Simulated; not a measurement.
## ZrGe (model cell, started as zinc blende): phonon inputs changed

Aim: a phonon run on ZrGe (model cell, started as zinc blende) at the usual settings, then tests of other inputs against it.

Calculated with an electronic-structure code; DFT LDA, scalar-relativistic, plane waves, PAW.

The structure was built from a prototype and need not be the compound's stable phase.

In doubt: the program warns that the response may not be converged on this k-mesh (step 3), which bears on dielectric and field responses.

### 1. Set-up

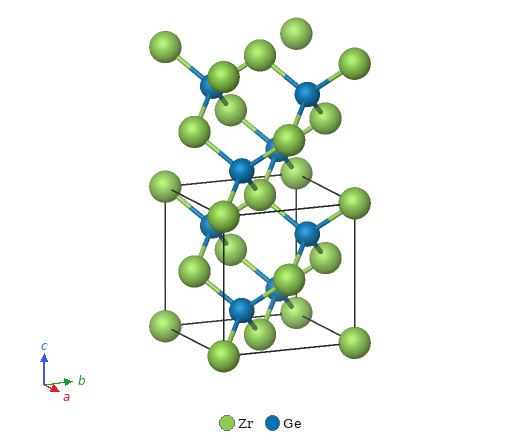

The cell as given, slightly off an axis (zirconium green, germanium blue). 1×1×2 cells are drawn. This picture shows the conventional cell, with its axes. Bonds to atoms that aren't drawn are left out. Some periodic images of atoms are drawn too.

Structure file:

```cif
data_structure
_symmetry_space_group_name_H-M 'F-43m'
_symmetry_Int_Tables_number 216
_cell_length_a 5.9985
_cell_length_b 5.9985
_cell_length_c 5.9985
_cell_angle_alpha 90.000
_cell_angle_beta 90.000
_cell_angle_gamma 90.000
_cell_volume 215.84
loop_
_atom_site_label
_atom_site_type_symbol
_atom_site_symmetry_multiplicity
_atom_site_Wyckoff_symbol
_atom_site_fract_x
_atom_site_fract_y
_atom_site_fract_z
_atom_site_occupancy
Zr1 Zr 4 a 0.00000 0.00000 0.00000 1
Ge1 Ge 4 d 0.25000 0.25000 0.75000 1
```

### 2. Zone-centre response

The cell comes from relaxations at this level that are not shown. The zone centre comes first: it holds the modes that light can see, as far as symmetry allows. No field response is asked, and the gap on the mesh is small against the smearing.

Input file input.yaml:

```yaml
crystal:
  lattice:
    - [0.0, 2.9992550633, 2.9992550633]
    - [2.9992550633, 0.0, 2.9992550633]
    - [2.9992550633, 2.9992550633, 0.0]
  atoms:
    - { symbol: Zr, position: [0.0, 0.0, 0.0] }
    - { symbol: Ge, position: [0.25, 0.25, 0.25] }
kpoints:
  mp_grid: { grid: [12, 12, 12] }
hamiltonian:
  xc: lda
scf:
  occupations: { method: gaussian, width: 0.1 }
output:
  eigenvalues: true
phonons:
  method: dfpt
```

Launch:

```bash
dft run input.yaml --threads 4 --pin off --max-ram 7168MiB --backend cpu --events-out ev --progress --plain --runs-dir out
```

Numbers of over 12 decimals in the logs are rounded to 6 here.

What it wrote:

```text
zone centre: on kpoints.mp_grid the ground state, and the responses unless they are solved on pairs of k-points, stand on 163 of the mesh's 1728 k-points, reduced under 8 symmetry operations, with k and −k counted as one. Each operation leaves every solved displacement unchanged or reverses it
Engine: dft, aarch64-unknown-linux-gnu
Pseudopotentials: kind: paw
Pseudopotential: Zr, paw, valence charge 12, recommended cutoff 420 eV (normal), Zr.paw
Pseudopotential: Ge, paw, valence charge 14, recommended cutoff 420 eV (normal), Ge.paw
Functional definition: SPW92
  exchange = slater_x
  correlation = pw_c
Crystal: 2 atoms, lattice volume = 53.960 Å³
Basis set: ecut = 420 eV, 1067 PW (Γ), exchange–correlation on 60×60×60 points (8 copies of the dense FFT grid, shifted against one another)
Bands: 17, of which v1, the nominal top of the filled ones, is band 13 counted from 1 (12 counted from 0)
Symmetry: 24 space group operations
k-points: 163 of 1728 (irreducible under 8 space group operations, time reversal used)
Non-local potential: Zr, projectors of the file, l = 0: 3, l = 1: 2, l = 2: 2, l = 3: 2
Non-local potential: Ge, projectors of the file, l = 0: 2, l = 1: 2, l = 2: 3, l = 3: 1
PAW form: soft (Blöchl's): semilocal exchange-correlation on the pseudo side does not see the compensation charge
PAW frozen core: Zr, regenerated for the run's functional, and the local potential with it (the file was generated under x = pbe(κ = 0.804, μ = 0.219515), c = pbe(β = 0.066725))
PAW frozen core: Ge, regenerated for the run's functional, and the local potential with it (the file was generated under x = pbe(κ = 0.804, μ = 0.219515), c = pbe(β = 0.066725))
PAW one-centre angular grid: Zr, 590 points (default); XC on 64 Gauss nodes
PAW one-centre angular grid: Ge, 590 points (default); XC on 64 Gauss nodes
Initial density: superposition of atomic densities (neutral atoms: chi_scale 0, normalization atom), corrected by the library's trained network
Initial wavefunctions: pseudopotential atomic-orbital guess
Functional: x = slater, c = lda
SCF iter   1: F=—  HF=-8292.610407 eV  |F-HF|=—  |Δ(HF+E_count)|=         —  Δρ=7.07e-3  dr2=2.72e-2  ethr=1.77e-3  ⟨swp⟩=5.0  Hψ=12152  notcnv=0
preconditioner: auto → Kerker (q_TF=auto, 2.416 Å⁻¹)  [metal: Δε(μ)=0.078 eV  Ē_g=5.395 eV  σ=0.100 eV  W_gap=0.41  n_scr=14 (ndim 8)  ℏωp=14.3 eV  f_vac=0.001  D(μ)=0.51/eV (n_scr^D=0)]
SCF iter   2: F=—  HF=-8292.605030 eV  |F-HF|=—  |Δ(HF+E_count)|=   5.38e-3  Δρ=3.48e-3  dr2=7.00e-3  ethr=1.04e-4  ⟨swp⟩=1.0  Hψ=4075  notcnv=0
SCF iter   3: F=—  HF=-8292.603445 eV  |F-HF|=—  |Δ(HF+E_count)|=   1.58e-3  Δρ=7.00e-4  dr2=4.36e-4  ethr=2.69e-5  ⟨swp⟩=2.0  Hψ=3394  notcnv=0
SCF iter   4: F=—  HF=-8292.603418 eV  |F-HF|=—  |Δ(HF+E_count)|=   2.76e-5  Δρ=3.75e-4  dr2=1.11e-4  ethr=1.68e-6  ⟨swp⟩=2.1  Hψ=4261  notcnv=0
SCF iter   5: F=—  HF=-8292.603367 eV  |F-HF|=—  |Δ(HF+E_count)|=   5.04e-5  Δρ=1.56e-4  dr2=2.06e-5  ethr=4.28e-7  ⟨swp⟩=2.0  Hψ=4227  notcnv=0
SCF iter   6: F=—  HF=-8292.603367 eV  |F-HF|=—  |Δ(HF+E_count)|=   7.24e-7  Δρ=4.10e-5  dr2=1.41e-6  ethr=7.92e-8  ⟨swp⟩=1.0  Hψ=2771  notcnv=0
SCF iter   7: F=—  HF=-8292.603367 eV  |F-HF|=—  |Δ(HF+E_count)|=   6.70e-9  Δρ=8.29e-6  dr2=6.31e-8  ethr=5.41e-9  ⟨swp⟩=2.7  Hψ=4368  notcnv=0
SCF iter   8: F=—  HF=-8292.603367 eV  |F-HF|=—  |Δ(HF+E_count)|=   6.93e-9  Δρ=2.77e-6  dr2=6.40e-9  ethr=2.43e-10  ⟨swp⟩=1.7  Hψ=3416  notcnv=0
SCF iter   9: F=—  HF=-8292.603367 eV  |F-HF|=—  |Δ(HF+E_count)|=   1.29e-9  Δρ=7.07e-7  dr2=3.50e-10  ethr=2.46e-11  ⟨swp⟩=2.1  Hψ=3446  notcnv=0
SCF iter  10: F=-8292.603367 eV  HF=-8292.603367 eV  |F-HF|=0.00e0  |Δ(HF+E_count)|=  6.91e-11  Δρ=1.32e-7  dr2=7.35e-12  ethr=1.00e-12  ⟨swp⟩=4.0  Hψ=12950  notcnv=0
SCF 1 converged in 10 iterations: F = -8292.603367 eV  dr2 = 7.35e-12
  greatest PAW one-centre occupation: 0.998 electrons in one spin orbital (limit 2), on the Ge atom at site 1 (counted from 0), in its partial waves of l = 2
DFPT response loops at Γ: preconditioner auto → Kerker (q_TF=auto, 2.416 Å⁻¹) (partly filled bands, converged f_vac=0.000); β = 1.00, the filter's whole step (`scf.mixing.beta` (0.50) is not read by the response loops under this deck's `scf.mixing.preconditioner`; to damp them name `kerker` or `kerker_dos`, under which they read `scf.mixing.beta`, and type it under 1.00, their step now; both keys bind the ground state too); Broyden in place of MSR1
SCF converged after 10 iterations
Free energy (F): -8292.603367 eV
Harris-Foulkes:  -8292.603367 eV  (|F-HF|=0.00e0)
Internal energy: -8292.599910 eV  (E = F + TS)
E sigma→0 (E₀):  -8292.601638 eV
Entropy (-TS):   -0.003457 eV (-1.728 meV/atom)
Fermi energy:    8.192380 eV
--- Per-component energies (eV) ---
  E_band       = -303.025678
  E_kinetic    = 445.180726
  E_local      = -3453.438120  (includes V_loc(G=0)·N_el)
  E_nonlocal   = 505.902186
  E_hartree    = 1426.773319
  E_xc         = -235.228956
  E_vxc        = -255.049108  (∫ρ·V_xc dr)
  E_paw        = -4789.612937  (= ΣΔE_a)
  E_vpaw       = -399.168466  (= ΣTr[D̂ρ^β])
  E_aug_tail   = 0.000350  (compensation charges beyond the density's cutoff)
  E_ewald      = -2194.455205
  E_core_change = 2.278727  (= ΣΔE_core)
  E_smearing   = -0.003457  (= −TS)
  E_closure    = 0.000000  (closes the sum)
  Σ components = -8292.603367   (vs F -8292.603367, Δ=0.00e0)
--- Band table (eV; the first three rows and the last of 163) ---
  k-point 0: bands = [... 9 lower, -0.5330, 6.6655, 6.6655, 6.6655, 9.5710, 9.5710, 11.7257, 15.3169]
  k-point 1: bands = [... 9 lower, -0.4668, 6.5435, 6.7035, 6.7035, 9.5370, 9.5370, 11.9709, 14.9065]
  k-point 2: bands = [... 9 lower, -0.2810, 6.2650, 6.8016, 6.8016, 9.4773, 9.4773, 12.5047, 13.9938]
  k-point 162: bands = [... 9 lower, 0.9540, 6.0582, 6.6746, 8.1013, 8.2601, 9.7451, 10.3684, 11.2006]
--- Phonons (Γ-DFPT): 2 representative perturbations + reference, on 163 of 1728 k-points (Σ response iterations 6) ---
  k mesh reduced under 8 symmetry operations, with k and −k counted as one. Each operation leaves every solved displacement unchanged or reverses it
  ASR residual: 5.866e-5 → 0.000e0 eV/Å²; symmetrization residual: 8.859e-6 eV/Å²
  ASR residual per site (eV/Å²): 5.87e-5 2.27e-5
  Γ frequencies (cm⁻¹): 0.00 0.00 0.00 226.41 226.41 226.41
  non-analytic LO–TO correction: not included (Born effective charges unavailable; polar crystals: no LO–TO splitting at Γ)
```

The job ended after 14 s (4 threads of Arm Neoverse V1, shared host; peak memory 0.74 GiB; 52 s of CPU time).

In the SCF lines HF is the Harris–Foulkes energy and dr2 the Hartree energy of the density residual, in eV; the loop may stop once dr2 is under the threshold and the program's other checks hold. Hψ counts applications of the Hamiltonian.

This step gave:

```yaml
volume_per_atom: 26.98 Å³
gap_on_the_k_mesh: 0.03306 eV
sum_rule_residual_before_enforcement: 5.87e-5 eV/Å²
point_group: -43m
highest_optical_mode_at_the_zone_centre_no_lo_to_term: 226.4 cm⁻¹
lowest_optical_zone_centre_mode: 226.4 cm⁻¹
```

Without the LO-TO term. Patterns of degenerate modes are one choice out of their space. The modes at Γ (shares of kinetic energy by element, %):

```tsv
mode	frequency (cm⁻¹)	symmetry	Zr %	Ge %
1	0.0	acoustic	56	44
2	0.0	acoustic	56	44
3	0.0	acoustic	56	44
4	226.4	T2	44	56
5	226.4	T2	44	56
6	226.4	T2	44	56
```

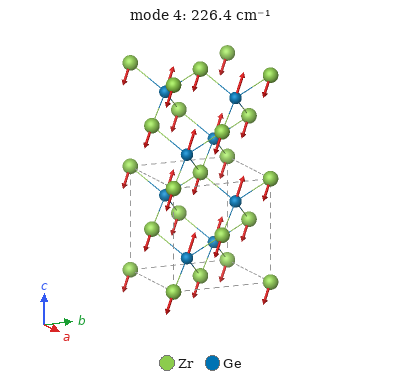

Displacement patterns of mode 4 at Γ; arrows are exaggerated. Bonds to atoms that aren't drawn are left out. 1×1×2 conventional cells are drawn. Some periodic images of atoms are drawn too.

Before it was imposed, the acoustic sum rule was missed by 5.9e-5 eV/Å². Small misses are needed for a sound result but don't prove that mesh and cutoff are converged. The lowest optical mode is real, 226 cm⁻¹.

### 3. Response at finite wavevector

Stability and thermal properties need the whole zone. Linear response on a 4×4×4 q mesh gives force constants as far as a supercell of that size would.

input.yaml: that of step 2 with these lines changed.

```diff
@@ -18 +18,8 @@
   method: dfpt
+  qmesh: [4, 4, 4]
+  temperatures: { t_max: 1000, t_step: 50 }
+  qpath:
+    path:
+      - [[0.0, 0.0, 0.0], [-0.5, -0.5, 0.0], [-0.375, -0.375, 0.25]]
+      - [[-0.375, 0.0, 0.375], [0.0, 0.0, 0.0], [0.0, 0.0, 0.5], [-0.5, -0.25, 0.25], [-0.5, -0.5, 0.0]]
+    npoints: 10
```

What it wrote:

```text
Warning: phonons: the dynamical matrix that this run interpolates holds no multipole term above the dipole-dipole one, and a site of this crystal is no centre of inversion, so its interpolated transverse optical and acoustic branches and sound speeds can stay off near Gamma, and the density of states and the thermodynamics with them. What a run solves at a wave vector of phonons.qpoints, Gamma apart, where the deck admits one, is free of this, and under fd what a larger phonons.supercell samples
[...]
Crystal: 2 atoms, lattice volume = 53.960 Å³
Basis set: ecut = 420 eV, 1067 PW (Γ), exchange–correlation on 60×60×60 points (8 copies of the dense FFT grid, shifted against one another)
Bands: 17, of which v1, the nominal top of the filled ones, is band 13 counted from 1 (12 counted from 0)
Symmetry: 24 space group operations
k-points: 72 of 1728 (time reversal used)
[...]
SCF iter   1: F=—  HF=-8292.610399 eV  |F-HF|=—  |Δ(HF+E_count)|=         —  Δρ=7.07e-3  dr2=2.72e-2  ethr=1.77e-3  ⟨swp⟩=5.0  Hψ=5394  notcnv=0
[...]
SCF iter  10: F=-8292.603367 eV  HF=-8292.603367 eV  |F-HF|=1.82e-12  |Δ(HF+E_count)|=  7.09e-11  Δρ=1.30e-7  dr2=7.09e-12  ethr=1.00e-12  ⟨swp⟩=4.1  Hψ=5718  notcnv=0
SCF 1 converged in 10 iterations: F = -8292.603367 eV  dr2 = 7.09e-12
[...]
iter 1 solved again at ethr=2.82e-8 eV; its pass at ethr=3.10e-3 eV (dr2=7.33e-6 eV) is discarded
SCF iter   1: F=—  HF=-8292.603367 eV  |F-HF|=—  |Δ(HF+E_count)|=         —  Δρ=2.83e-7  dr2=2.69e-11  ethr=2.82e-8  ⟨swp⟩=3.0  Hψ=9107  notcnv=0
eigensolver tolerance schedule: the retry pair's looser diagonalisation over-reported the residual by 272556.83 of it (diagonalisation noise at an unbounded share of the residual, at the tolerance the schedule requests for it); recorded, not acted on — ethr = c·dr2/N_el stays at c = 1.0e-1
[...]
SCF iter   2: F=—  HF=-8292.603367 eV  |F-HF|=—  |Δ(HF+E_count)|=   5.41e-8  Δρ=1.01e-7  dr2=3.56e-12  ethr=1.00e-12  ⟨swp⟩=3.0  Hψ=5623  notcnv=0
SCF iter   3: F=-8292.603367 eV  HF=-8292.603367 eV  |F-HF|=0.00e0  |Δ(HF+E_count)|=    0.00e0  Δρ=6.32e-8  dr2=1.32e-12  ethr=1.00e-12  ⟨swp⟩=1.0  Hψ=2757  notcnv=0
SCF 2 converged in 3 iterations: F = -8292.603367 eV  dr2 = 1.32e-12
k-points: 280 of 1728 (irreducible under 4 space group operations, time reversal used)
[...]
SCF iter   6: F=-8292.601909 eV  HF=-8292.601909 eV  |F-HF|=1.09e-11  |Δ(HF+E_count)|=  1.67e-10  Δρ=2.14e-7  dr2=1.94e-11  ethr=1.00e-12  ⟨swp⟩=3.7  Hψ=13961  notcnv=0
SCF 3 converged in 6 iterations: F = -8292.601909 eV  dr2 = 1.94e-11
NSCF: frozen V_eff on 280 k-points
[...]
DFPT response loops at Γ: preconditioner auto → Resta (q_TF=auto, 2.416 Å⁻¹)  ε∞=43.4 (no band partly filled); β = 1.00, the filter's whole step (`scf.mixing.beta` (0.50) is not read by the response loops at its default; to damp them type it under 1.00, their step now; it binds the ground state too); Broyden in place of MSR1
k-points: 621 of 4096 (irreducible under 4 space group operations, time reversal used)
[...]
SCF iter   6: F=-8292.601516 eV  HF=-8292.601516 eV  |F-HF|=1.82e-12  |Δ(HF+E_count)|=  2.91e-11  Δρ=1.83e-7  dr2=1.13e-11  ethr=1.00e-12  ⟨swp⟩=3.0  Hψ=30206  notcnv=0
SCF 4 converged in 6 iterations: F = -8292.601516 eV  dr2 = 1.13e-11
[...]
WARN: field response: the 16×16×16 k-mesh looks too coarse for the field response at k = (0.1250, 0.4375, -0.3750), direct gap 0.173 eV: take ε∞, Z* and everything formed from them as unconverged in the mesh. The response there varies over an interband length of 8.12 Å as this mesh's differences read it, which a coarse mesh reads short; the mesh's real-space period, 67.9 Å, is under 14 times that, 113.7 Å: inside a basis, on 18×18×18 points, no mesh in reach settles the response, and the basis was left for a k-mesh; the unit cell's calculation goes to no denser one, since its bounds end there (phonons.dielectric has them); [rest of the remark cut]
[...]
DFPT response loops at q = (0, 0, 0) (fractional): preconditioner auto → Kerker (q_TF=auto, 2.416 Å⁻¹) (partly filled bands, converged f_vac=0.000); β = 1.00, the filter's whole step (`scf.mixing.beta` (0.50) is not read by the response loops under this deck's `scf.mixing.preconditioner`; to damp them name `kerker` or `kerker_dos`, under which they read `scf.mixing.beta`, and type it under 1.00, their step now; both keys bind the ground state too); Broyden in place of MSR1
[...]
SCF converged after 10 iterations
Free energy (F): -8292.603367 eV
[...]
Internal energy: -8292.599910 eV  (E = F + TS)
E sigma→0 (E₀):  -8292.601638 eV
Entropy (-TS):   -0.003457 eV (-1.728 meV/atom)
Fermi energy:    8.192380 eV
[...]
--- Band table (eV; the first three rows and the last of 72) ---
  k-point 0: bands = [... 9 lower, -0.5330, 6.6655, 6.6655, 6.6655, 9.5710, 9.5710, 11.7257, 15.3169]
  k-point 1: bands = [... 9 lower, -0.4668, 6.5435, 6.7035, 6.7035, 9.5370, 9.5370, 11.9709, 14.9065]
  k-point 2: bands = [... 9 lower, -0.2810, 6.2650, 6.8016, 6.8016, 9.4773, 9.4773, 12.5047, 13.9938]
  k-point 71: bands = [... 9 lower, 0.9540, 6.0582, 6.6746, 8.1013, 8.2601, 9.7451, 10.3684, 11.2006]
--- Phonons (Γ-DFPT): 2 representative perturbations + reference (Σ response iterations 6) ---
  ASR residual: 5.380e-5 → 0.000e0 eV/Å²; symmetrization residual: 8.764e-6 eV/Å²
  ASR residual per site (eV/Å²): 5.38e-5 2.31e-5
  Γ frequencies (cm⁻¹): 0.00 0.00 0.00 226.41 226.41 226.41
  Unit cell's response to a homogeneous field, on a k mesh of 16×16×16: 1 representative field direction (Σ response iterations 10)
  ε∞ (high-frequency dielectric tensor):
      109.395551     0.000000     0.000000
       -0.000000   109.395551     0.000000
        0.000000    -0.000000   109.395551
  ε⁰ (static dielectric tensor): not given — the deck does not say what the cell's rigid motions are, and on a molecule in a box or a wire the rigid rotations would enter the sum over the modes at Γ. For a crystal or a slab, whose only rigid motions are the translations, set phonons.rigid_motions: translations.
  Born effective charges Z* (e; rows j = field, columns β = displacement):
    site 0:
         6.10151   -0.00000    0.00000
         0.00000    6.10151    0.00000
        -0.00000   -0.00000    6.10151
    site 1:
        -6.10151    0.00000   -0.00000
        -0.00000   -6.10151   -0.00000
         0.00000    0.00000   -6.10151
  Z* charge neutrality: 5.917e-6 e pre-enforcement
  k-mesh period / interband length: 67.9 Å / 8.12 Å = 8.35 at k = (0.1250, 0.4375, -0.3750), direct gap 0.173 eV — UNDER 14: by this measure the k-mesh is too coarse for the response
  optical modes at Γ without the LO–TO term, one row a degenerate level:
      ω (cm⁻¹)  modes    IR ((D/Å)²/amu)
        226.41      3            63.7228
  optical modes at Γ + LO–TO along q̂ = [1.0000, 0.0000, 0.0000]:
      ω (cm⁻¹)  modes    IR ((D/Å)²/amu)
        226.41      2            42.4818
        242.77      1            21.2409
  optical modes at Γ + LO–TO along q̂ = [0.0000, 1.0000, 0.0000]:
      ω (cm⁻¹)  modes    IR ((D/Å)²/amu)
        226.41      2            42.4818
        242.77      1            21.2409
  optical modes at Γ + LO–TO along q̂ = [0.0000, 0.0000, 1.0000]:
      ω (cm⁻¹)  modes    IR ((D/Å)²/amu)
        226.41      2            42.4818
        242.77      1            21.2409
--- Phonons (arbitrary-q DFPT): 8 irreducible q on the 4×4×4 mesh ---
  q = [0.0000, 0.0000, 0.0000] (star 1, of the zone-centre solve; hermiticity 2.30e-6, symmetrization 1.69e-12): -0.00 -0.00 -0.00 226.41 226.41 226.41
  q = [0.0000, 0.0000, 0.2500] (star 8, 2 solved perturbations on 936 of 1728 k-point pairs; hermiticity 1.68e-6, symmetrization 5.40e-13): -22.37 -22.37 82.22 233.20 233.20 244.48
[...]
q = [0.0000, 0.2500, 0.2500] (star 6, 4 solved perturbations in 1608 linear systems a pass and spin channel, the states on 510 of 1728 k-point pairs; hermiticity 5.85e-7, symmetrization 4.78e-13): -28.23 -28.23 90.04 224.74 224.74 239.30
[...]
sum rule: each row above includes the acoustic sum rule's correction from the zone centre's row sums; it moved no ω² by more than (0.40 cm⁻¹)²
  mesh force constants: q→R imaginary residual 2.60e-18; ASR residual 5.380e-5 → 0.000e0 eV/Å²; symmetrization residual 5.329e-15 eV/Å²
  interpolated dispersion: 63 rows × 6 modes
  density of states and harmonic sums: on the 20×20×20 q-mesh, interpolated from the force constants of a 4×4×4 supercell (with the dipole–dipole term)
  largest difference from the sums on the solved wave vectors: F 8.33e-3 eV, S 1.04e-5 and C_V 2.19e-6 eV/K
  zero-point energy: 0.049773 eV/cell   skipped modes (ω ≤ 0): 509, of them read as no rigid motion or as one in doubt: 506 (1.991e0 modes/cell left out, lowest -36.94 cm⁻¹)   left out of the sums: 3.32e-1 of the cell's modes: C_V's classical limit lies that fraction below 3 k_B per atom; for a crystal, a wire or a layer, F and S can be off by more, and a phonons.interpolated_qmesh denser along its periods is the remedy for the sampling
```

Elapsed: 8.1 min, on 4 threads; peak memory 3.6 GiB.

Numbers from this step:

```yaml
sum_rule_residual_before_enforcement: 5.38e-5 eV/Å²
lowest_frequency_on_the_path: -36.94 cm⁻¹
highest_frequency_on_the_path_or_at_a_solved_wavevector: 246 cm⁻¹
lowest_mode_on_the_q_mesh_acoustic_modes_at_gamma_apart: -36.94 cm⁻¹
```

Frequencies (cm⁻¹) solved at each irreducible wavevector; negative means imaginary. Frequencies by wavevector, by row:

```tsv
q in reciprocal lattice units	star	mode 1	mode 2	mode 3	mode 4	mode 5	mode 6
0 0 0	1	0	0	0	226.4	226.4	226.4
0 0 0.25	8	-22.4	-22.4	82.2	233.2	233.2	244.5
0 0 -0.5	4	-19.7	-19.7	122.2	227.5	238	238
0 0.25 0.25	6	-28.2	-28.2	90	224.7	224.7	239.3
0 0.25 -0.5	24	-30.3	-21.8	142.6	215.6	224.9	228.9
0 0.25 -0.25	12	-22.4	-17.5	126.8	221.1	227.7	233.8
0 -0.5 -0.5	3	-27.9	-27.9	162.5	190.3	216.5	216.5
0.25 -0.5 -0.25	6	-36.9	-30.4	166.8	196.6	211.8	225.1
```

Symmetry leaves 8 wavevectors to solve. The lowest mode among them, the acoustic zeros apart, lies at q = (0.25, -0.5, -0.25) and is imaginary, 36.9i cm⁻¹, so the energy falls along it.

### 4. Test: Anderson mixing at beta 1.5

The change under test: Anderson mixing at beta 1.5. Strong mixing can keep the SCF from settling. Against the base run the input also has no q mesh and a cap on SCF iterations.

input.yaml, the sections that differ from step 3:

```yaml
scf:
  occupations: { method: gaussian, width: 0.1 }
  max_iter: 90
  mixing: { algorithm: anderson, beta: 1.5, ndim: 1, preconditioner: none }
phonons:
  method: dfpt
# crystal, kpoints, hamiltonian, output: as in step 3
```

What it wrote:

```text
Error: invalid value for `scf.mixing.beta`: must be finite and in (0, 1]; got 1.5
```

The job ended after 0.03 s (4 threads; peak memory 0.031 GiB).

The program refused the input before any cycle.

The program's message: “Error: invalid value for `scf.mixing.beta`: must be finite and in (0, 1]; got 1.5”

The fault put into the input: mixing far too strong.

(Continued in part 2 of 2.)

[Logs are printed without paths, hosts, clocks, repeated set-up lines and the standing remarks that a program may print on its own settings, such as how far it seeks lower states.]

[Hosts, paths, dates, database ids (printed as entryN), source tags and the programs' standing remarks are cut or masked in the printed files.]
